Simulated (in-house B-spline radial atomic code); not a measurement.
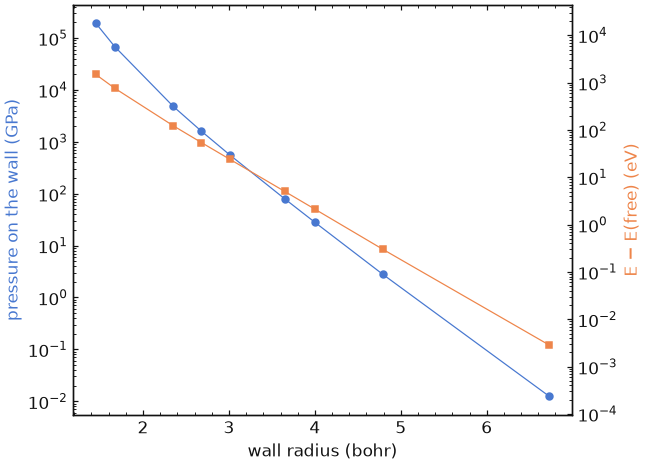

The neodymium ion Nd²⁺; electrons: [Xe] 4f4. It is put inside a hard spherical wall of varying radius. Method: non-relativistic LDA (Slater, VWN5), spherical fractional occupations, point nucleus, hard spherical wall, basis-set limit; computed with an in-house B-spline radial code. The runs are spin-unpolarised. The plot shows the pressure on the wall (left axis) and the energy above the free species (right axis).

> Read the pressure and the energy cost of confinement.

The pressure grows from 0.012 GPa at 6.73 bohr through 560 GPa at 3.01 bohr to 190000 GPa at 1.45 bohr, and the energy above the free species from 0.00283 eV through 24.0 eV to 1488 eV. The pressure is −dE/dV with V = 4πR³/3.

Time and hardware: 11 timed runs behind this took 0.04 to 0.21 s of wall time each (median 0.06 s), on one thread (processor not recorded).
